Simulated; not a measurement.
## C$_{2}$H$_{4}$FGa: geometry relaxation

- system: C$_{2}$H$_{4}$FGa, SMILES C=[CH][GaH][F]
- method: MP2/6-31G*, RHF

The geometry comes from this level: PBE0-D4/def2-TZVP.

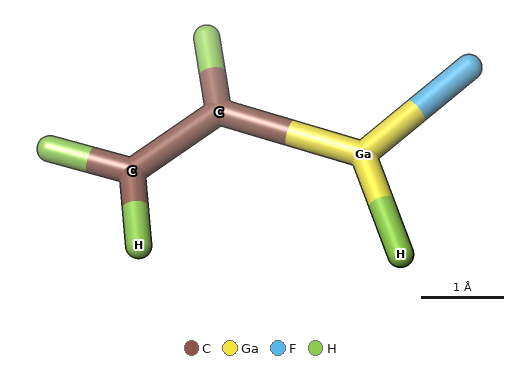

*The input geometry (stick view, seen at a tilt). Sticks mark near contacts.*

Bond lengths as drawn: C–C 1.33 Å, C–Ga 1.94 Å, C–H 1.09 Å, F–Ga 1.76 Å and Ga–H 1.56 Å.

## The input
```yaml
crystal:
  periodic: [false, false, false]
  atoms:
    - symbol: C
      position_ang: [-0.837100, 1.175400, 0.060900]
    - symbol: C
      position_ang: [0.342600, 0.569500, -0.065000]
    - symbol: Ga
      position_ang: [0.481700, -1.360200, -0.007600]
    - symbol: F
      position_ang: [2.110500, -2.006100, -0.199600]
    - symbol: H
      position_ang: [-1.762100, 0.620500, 0.200100]
    - symbol: H
      position_ang: [-0.941100, 2.257800, 0.031600]
    - symbol: H
      position_ang: [1.232300, 1.179600, -0.202300]
    - symbol: H
      position_ang: [-0.626900, -2.436700, 0.182000]
basis:
  gaussian: {orbitals: "6-31G*"}
correlation: {method: mp2}
relax: {f_tol: 0.002}
output: {orbitals: {seedname: orbitals}}
```

Launched with:
```bash
dft run molecule.yaml --threads 1 --pin off --max-ram 3480MiB --events-out events.jsonl --progress --plain --runs-dir runs
```

## What the program printed
```
The last accepted step is kept in runs//last_step.txt (removed where the run ends without a failure and the disk answers)
Functional definition: HF
  name "HF"
  exchange = exact_x
  correlation = 0
these checks for a lower state are left out or cut short: cluster_reference
948 factors; integrals over basis functions are off by at most 4.5e-4 eV
mean field evaluation 1: about -57154.0270 eV, gradient 3.6e1 eV
mean field evaluation 2: about -57154.0871 eV, gradient 3.6e1 eV
mean field evaluation 4: about -57156.9004 eV, gradient 3.1e0 eV
mean field evaluation 8: about -57156.9349 eV, gradient 2.1e-4 eV
mean field -57156.93489126 eV, -2100.4786148920 hartree, gradient 6.0e-6 eV, S^2 0.000000; 0 other end points of the search recorded, 0 dependent functions left out
12 core orbitals not correlated: weight in the atoms' cores, before any rotation towards them, 1.000 or more for the frozen orbitals, at most 0.000 for the correlated occupied ones
reference -57156.93489126 eV, -2100.4786148920 hartree; 16, 16 occupied and 60, 60 virtual orbitals, 948 factors
second order -18.24373402 eV of doubles, -0.00000000 eV of singles
the calculation of the forces begins
relax step   1: F+E_penalty+E_count = -57175.17862529 eV  Δ(F+E_penalty+E_count) = +0.000e0 eV  max|allowed force component| = 7.497e-1 eV/Å  Δτ_max = 0.0000 Å  (50 SCF iters, accepted)
these checks for a lower state are left out or cut short: starts, cluster_reference, orbital_swaps, neighbouring_geometries, increment
948 factors; integrals over basis functions are off by at most 4.5e-4 eV
mean field evaluation 16: about -57156.9282 eV, gradient 4.6e-1 eV
mean field -57156.92862169 eV, -2100.4783844894 hartree, gradient 8.1e-6 eV, S^2 0.000000; 0 other end points of the search recorded, 0 dependent functions left out; unrestricted orbitals would lower it
12 core orbitals not correlated: weight in the atoms' cores, before any rotation towards them, 1.000 or more for the frozen orbitals, at most 0.000 for the correlated occupied ones
reference -57156.92862169 eV, -2100.4783844894 hartree; 16, 16 occupied and 60, 60 virtual orbitals, 948 factors
second order -18.25951615 eV of doubles, -0.00000000 eV of singles
the calculation of the forces begins
relax step   2: F+E_penalty+E_count = -57175.18813784 eV  Δ(F+E_penalty+E_count) = -9.513e-3 eV  max|allowed force component| = 1.650e-1 eV/Å  Δτ_max = 0.0217 Å  (42 SCF iters, accepted)
these checks for a lower state are left out or cut short: starts, cluster_reference, orbital_swaps, neighbouring_geometries, increment
948 factors; integrals over basis functions are off by at most 4.5e-4 eV
mean field -57156.92518471 eV, -2100.4782581827 hartree, gradient 8.0e-6 eV, S^2 0.000000; 0 other end points of the search recorded, 0 dependent functions left out; unrestricted orbitals would lower it
12 core orbitals not correlated: weight in the atoms' cores, before any rotation towards them, 1.000 or more for the frozen orbitals, at most 0.000 for the correlated occupied ones
reference -57156.92518471 eV, -2100.4782581827 hartree; 16, 16 occupied and 60, 60 virtual orbitals, 948 factors
second order -18.26420986 eV of doubles, -0.00000000 eV of singles
the calculation of the forces begins
relax step   3: F+E_penalty+E_count = -57175.18939457 eV  Δ(F+E_penalty+E_count) = -1.257e-3 eV  max|allowed force component| = 2.487e-2 eV/Å  Δτ_max = 0.0206 Å  (42 SCF iters, accepted)
these checks for a lower state are left out or cut short: starts, cluster_reference, orbital_swaps, neighbouring_geometries, increment
948 factors; integrals over basis functions are off by at most 4.5e-4 eV
mean field evaluation 32: about -57156.8558 eV, gradient 4.9e-1 eV
mean field -57156.92512335 eV, -2100.4782559279 hartree, gradient 3.1e-6 eV, S^2 0.000000; 0 other end points of the search recorded, 0 dependent functions left out; unrestricted orbitals would lower it
12 core orbitals not correlated: weight in the atoms' cores, before any rotation towards them, 1.000 or more for the frozen orbitals, at most 0.000 for the correlated occupied ones
reference -57156.92512335 eV, -2100.4782559279 hartree; 16, 16 occupied and 60, 60 virtual orbitals, 948 factors
second order -18.26436943 eV of doubles, -0.00000000 eV of singles
the calculation of the forces begins
relax step   4: F+E_penalty+E_count = -57175.18949278 eV  Δ(F+E_penalty+E_count) = -9.822e-5 eV  max|allowed force component| = 4.590e-2 eV/Å  Δτ_max = 0.0058 Å  (32 SCF iters, accepted)
these checks for a lower state are left out or cut short: starts, cluster_reference, orbital_swaps, neighbouring_geometries, increment
948 factors; integrals over basis functions are off by at most 4.5e-4 eV
mean field -57156.92279207 eV, -2100.4781702547 hartree, gradient 8.0e-6 eV, S^2 0.000000; 0 other end points of the search recorded, 0 dependent functions left out; unrestricted orbitals would lower it
12 core orbitals not correlated: weight in the atoms' cores, before any rotation towards them, 1.000 or more for the frozen orbitals, at most 0.000 for the correlated occupied ones
reference -57156.92279207 eV, -2100.4781702547 hartree; 16, 16 occupied and 60, 60 virtual orbitals, 948 factors
second order -18.26675843 eV of doubles, -0.00000000 eV of singles
the calculation of the forces begins
relax step   5: F+E_penalty+E_count = -57175.18955049 eV  Δ(F+E_penalty+E_count) = -5.771e-5 eV  max|allowed force component| = 7.754e-2 eV/Å  Δτ_max = 0.0239 Å  (42 SCF iters, accepted)
these checks for a lower state are left out or cut short: starts, cluster_reference, orbital_swaps, neighbouring_geometries, increment
948 factors; integrals over basis functions are off by at most 4.5e-4 eV
mean field -57156.92426943 eV, -2100.4782245469 hartree, gradient 4.5e-6 eV, S^2 0.000000; 0 other end points of the search recorded, 0 dependent functions left out
12 core orbitals not correlated: weight in the atoms' cores, before any rotation towards them, 1.000 or more for the frozen orbitals, at most 0.000 for the correlated occupied ones
reference -57156.92426943 eV, -2100.4782245469 hartree; 16, 16 occupied and 60, 60 virtual orbitals, 948 factors
second order -18.26577632 eV of doubles, -0.00000000 eV of singles
the calculation of the forces begins
relax step   6: F+E_penalty+E_count = -57175.19004576 eV  Δ(F+E_penalty+E_count) = -4.953e-4 eV  max|allowed force component| = 4.022e-2 eV/Å  Δτ_max = 0.0100 Å  (35 SCF iters, accepted)
these checks for a lower state are left out or cut short: starts, cluster_reference, orbital_swaps, neighbouring_geometries, increment
948 factors; integrals over basis functions are off by at most 4.5e-4 eV
mean field -57156.92568959 eV, -2100.4782767367 hartree, gradient 1.9e-6 eV, S^2 0.000000; 0 other end points of the search recorded, 0 dependent functions left out
12 core orbitals not correlated: weight in the atoms' cores, before any rotation towards them, 1.000 or more for the frozen orbitals, at most 0.000 for the correlated occupied ones
reference -57156.92568959 eV, -2100.4782767367 hartree; 16, 16 occupied and 60, 60 virtual orbitals, 948 factors
second order -18.26441278 eV of doubles, -0.00000000 eV of singles
the calculation of the forces begins
mean field evaluation 64: about -57156.9257 eV, gradient 1.9e-6 eV
relax step   7: F+E_penalty+E_count = -57175.19010237 eV  Δ(F+E_penalty+E_count) = -5.661e-5 eV  max|allowed force component| = 1.331e-2 eV/Å  Δτ_max = 0.0018 Å  (35 SCF iters, accepted)
these checks for a lower state are left out or cut short: starts, cluster_reference, orbital_swaps, neighbouring_geometries, increment
948 factors; integrals over basis functions are off by at most 4.5e-4 eV
mean field -57156.92558108 eV, -2100.4782727489 hartree, gradient 1.9e-6 eV, S^2 0.000000; 0 other end points of the search recorded, 0 dependent functions left out
12 core orbitals not correlated: weight in the atoms' cores, before any rotation towards them, 1.000 or more for the frozen orbitals, at most 0.000 for the correlated occupied ones
reference -57156.92558108 eV, -2100.4782727489 hartree; 16, 16 occupied and 60, 60 virtual orbitals, 948 factors
second order -18.26452641 eV of doubles, -0.00000000 eV of singles
the calculation of the forces begins
relax step   8: F+E_penalty+E_count = -57175.19010749 eV  Δ(F+E_penalty+E_count) = -5.122e-6 eV  max|allowed force component| = 1.092e-3 eV/Å  Δτ_max = 0.0012 Å  (34 SCF iters, accepted)
```

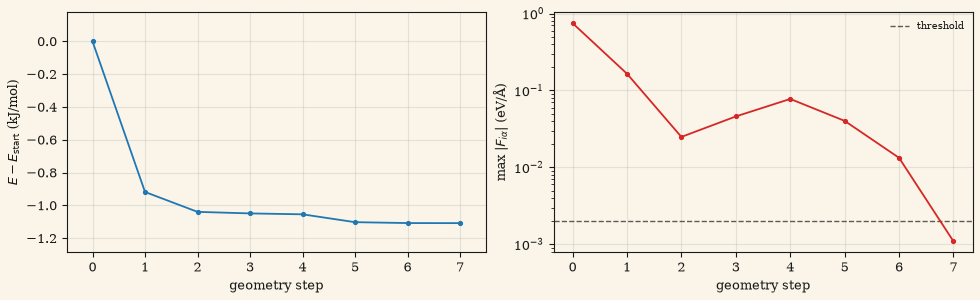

*Progress of the relaxation, step by step (the first geometry is step 0 here and step 1 in the log).*

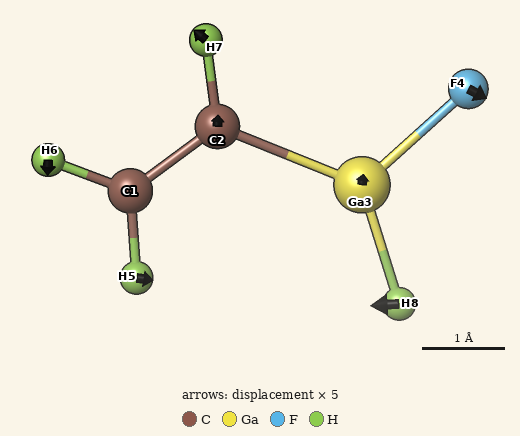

*The starting structure with the displacements as black arrows, magnified 5 times (ball-and-stick view, seen at a tilt). The two geometries are laid on each other by the best rigid fit.*

H8 moves most after the best rigid fit: 0.073 Å. Largest moves by element: H 0.073 Å, F 0.052 Å, C 0.030 Å, Ga 0.028 Å. Distances before and after: C1–C2 1.332 → 1.348 Å, Ga3–H8 1.557 → 1.567 Å. Among the angles that change: C2–Ga3–H8 129.9° → 127.0°, C2–Ga3–F4 115.4° → 117.5°. After 7 geometry steps the energy has fallen by 1.11 kJ/mol. The largest force component goes from 0.75 to 0.0011 eV/Å. (Atoms are counted from 1 in the order of the input.)

```
these checks for a lower state are left out or cut short: cluster_reference
948 factors; integrals over basis functions are off by at most 4.5e-4 eV
mean field -57156.92558108 eV, -2100.4782727489 hartree, gradient 1.9e-6 eV, S^2 0.000000; 1 other end points of the search recorded, 0 dependent functions left out; unrestricted orbitals would lower it
12 core orbitals not correlated: weight in the atoms' cores, before any rotation towards them, 1.000 or more for the frozen orbitals, at most 0.000 for the correlated occupied ones
reference -57156.92558108 eV, -2100.4782727489 hartree; 16, 16 occupied and 60, 60 virtual orbitals, 948 factors
second order -18.26452641 eV of doubles, -0.00000000 eV of singles
the calculation of the forces begins
Total energy: -57175.19010749 eV, -2101.1494817145 hartree
Atom 0 at    -0.839421     1.161724     0.062601 Å, force    -0.000159     0.000464     0.000030 eV/Å
Atom 1 at     0.369916     0.581133    -0.070495 Å, force    -0.001092     0.000427     0.000023 eV/Å
Atom 2 at     0.507881    -1.351422    -0.012135 Å, force     0.000291    -0.000132    -0.000031 eV/Å
Atom 3 at     2.110028    -2.058000    -0.193123 Å, force     0.000220    -0.000139     0.000107 eV/Å
Atom 4 at    -1.748690     0.579830     0.202975 Å, force    -0.000687    -0.000441     0.000213 eV/Å
Atom 5 at    -0.977360     2.241558     0.037649 Å, force     0.000561    -0.000383    -0.000038 eV/Å
Atom 6 at     1.241357     1.219273    -0.208264 Å, force     0.001058     0.000273    -0.000216 eV/Å
Atom 7 at    -0.663811    -2.374297     0.180891 Å, force    -0.000193    -0.000070    -0.000088 eV/Å
Dipole moment:    -0.434327     0.375354     0.041735 e Å
Checks for a lower state left out: cluster_reference
```

## Trajectory as extended XYZ (Å, eV, eV/Å), 8 frames, from step=1 to step=8
```
8
Properties=species:S:1:pos:R:3:forces:R:3 step=1 energy=-57175.17863
C    -0.8371    1.1754    0.0609   -0.7470   0.3858   0.0804
C     0.3426    0.5695   -0.0650    0.7497  -0.4230  -0.0786
Ga    0.4817   -1.3602   -0.0076    0.2027   0.0109  -0.0284
F     2.1105   -2.0061   -0.1996   -0.0171  -0.0124   0.0036
H    -1.7621    0.6205    0.2001   -0.0497   0.0095   0.0068
H    -0.9411    2.2578    0.0316   -0.0500   0.0441   0.0038
H     1.2323    1.1796   -0.2023    0.0461   0.0454  -0.0075
H    -0.6269   -2.4367    0.1820   -0.1348  -0.0602   0.0200
8
Properties=species:S:1:pos:R:3:forces:R:3 step=2 energy=-57175.18814
C    -0.8433    1.1766    0.0621   -0.1431   0.0713   0.0153
C     0.3500    0.5701   -0.0666    0.1650  -0.0902  -0.0177
Ga    0.4966   -1.3614   -0.0107    0.0569  -0.0224  -0.0013
F     2.1182   -2.0263   -0.1977   -0.0339   0.0102   0.0031
H    -1.7672    0.6190    0.2028   -0.0017  -0.0149  -0.0008
H    -0.9551    2.2592    0.0330   -0.0012   0.0063   0.0019
H     1.2373    1.1860   -0.2042   -0.0070   0.0405  -0.0031
H    -0.6367   -2.4234    0.1813   -0.0350  -0.0008   0.0025
8
Properties=species:S:1:pos:R:3:forces:R:3 step=3 energy=-57175.18940
C    -0.8430    1.1720    0.0623    0.0140  -0.0123  -0.0019
C     0.3581    0.5733   -0.0673    0.0058   0.0097  -0.0042
Ga    0.5028   -1.3592   -0.0085    0.0075  -0.0139  -0.0164
F     2.1172   -2.0386   -0.1982   -0.0249   0.0054   0.0075
H    -1.7625    0.6058    0.2002    0.0082  -0.0086   0.0071
H    -0.9634    2.2541    0.0362    0.0027  -0.0067  -0.0060
H     1.2390    1.1987   -0.2065   -0.0163   0.0115   0.0100
H    -0.6483   -2.4063    0.1818    0.0030   0.0149   0.0038
8
Properties=species:S:1:pos:R:3:forces:R:3 step=4 energy=-57175.18949
C    -0.8428    1.1704    0.0624    0.0141  -0.0068  -0.0029
C     0.3590    0.5736   -0.0676    0.0150   0.0293  -0.0048
Ga    0.5037   -1.3569   -0.0092   -0.0016  -0.0459  -0.0107
F     2.1162   -2.0401   -0.1976   -0.0169   0.0043   0.0057
H    -1.7610    0.6024    0.2008    0.0044  -0.0084   0.0060
H    -0.9651    2.2522    0.0361    0.0014  -0.0040  -0.0041
H     1.2399    1.1990   -0.2065   -0.0186   0.0209   0.0077
H    -0.6501   -2.4008    0.1817    0.0022   0.0106   0.0031
8
Properties=species:S:1:pos:R:3:forces:R:3 step=5 energy=-57175.18955
C    -0.8411    1.1640    0.0610    0.0775  -0.0434   0.0112
C     0.3675    0.5787   -0.0745   -0.0602   0.0598   0.0105
Ga    0.5070   -1.3541   -0.0211   -0.0105  -0.0074   0.0555
F     2.1135   -2.0546   -0.1887   -0.0106   0.0001  -0.0131
H    -1.7517    0.5852    0.2070    0.0040   0.0025  -0.0265
H    -0.9746    2.2447    0.0382    0.0022  -0.0103   0.0079
H     1.2413    1.2162   -0.2051   -0.0196  -0.0144  -0.0232
H    -0.6620   -2.3803    0.1834    0.0171   0.0131  -0.0224
8
Properties=species:S:1:pos:R:3:forces:R:3 step=6 energy=-57175.19005
C    -0.8397    1.1618    0.0641    0.0291  -0.0220  -0.0280
C     0.3702    0.5808   -0.0692   -0.0221   0.0402   0.0043
Ga    0.5086   -1.3512   -0.0117   -0.0086  -0.0162   0.0021
F     2.1101   -2.0588   -0.1954   -0.0017   0.0016   0.0005
H    -1.7493    0.5793    0.2009    0.0044   0.0062   0.0097
H    -0.9773    2.2417    0.0362   -0.0009  -0.0051   0.0086
H     1.2414    1.2200   -0.2073   -0.0088  -0.0106   0.0043
H    -0.6642   -2.3738    0.1824    0.0085   0.0060  -0.0015
8
Properties=species:S:1:pos:R:3:forces:R:3 step=7 energy=-57175.19010
C    -0.8394    1.1616    0.0624   -0.0005   0.0036   0.0003
C     0.3702    0.5816   -0.0701    0.0000  -0.0133  -0.0002
Ga    0.5079   -1.3513   -0.0120   -0.0032   0.0037   0.0005
F     2.1099   -2.0578   -0.1943    0.0006  -0.0016   0.0002
H    -1.7485    0.5793    0.2022    0.0001  -0.0006   0.0003
H    -0.9779    2.2413    0.0375    0.0002   0.0017  -0.0003
H     1.2421    1.2191   -0.2075   -0.0005   0.0048   0.0000
H    -0.6644   -2.3738    0.1819    0.0032   0.0016  -0.0008
8
Properties=species:S:1:pos:R:3:forces:R:3 step=8 energy=-57175.19011
C    -0.8394    1.1617    0.0626   -0.0002   0.0005   0.0000
C     0.3699    0.5811   -0.0705   -0.0011   0.0004   0.0000
Ga    0.5079   -1.3514   -0.0121    0.0003  -0.0001   0.0000
F     2.1100   -2.0580   -0.1931    0.0002  -0.0001   0.0001
H    -1.7487    0.5798    0.2030   -0.0007  -0.0004   0.0002
H    -0.9774    2.2416    0.0376    0.0006  -0.0004   0.0000
H     1.2414    1.2193   -0.2083    0.0011   0.0003  -0.0002
H    -0.6638   -2.3743    0.1809   -0.0002  -0.0001  -0.0001
```

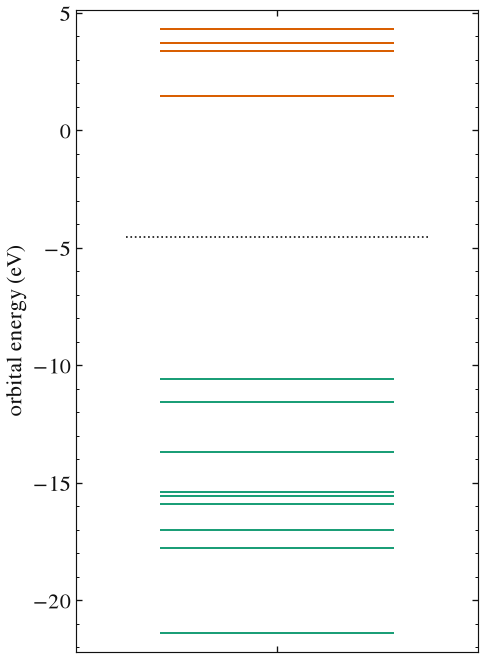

*Orbital energies near the frontier (SCF reference); the dotted line parts filled from empty levels, and levels within 0.02 eV of each other stand side by side.*

Highest filled −10.60 eV, lowest empty 1.47 eV, 12.07 eV apart.

## Key numbers

- outcome: converged
- total energy: −2101.149482 hartree
- SCF energy: −2100.478273 hartree
- MP2 energy: −2101.149482 hartree
- correlation energy: −0.671209 hartree
- basis functions: 88
- largest force: 0.001 eV/Å
- SCF solution under orbital rotations: stable within restricted orbitals
- HOMO of the SCF reference: −10.60 eV
- LUMO of the SCF reference: 1.47 eV
- hardware: 1 thread of Arm Neoverse V1, 24 GiB of memory available, shared host
- wall time: 42 s
- peak memory: 0.19 GiB
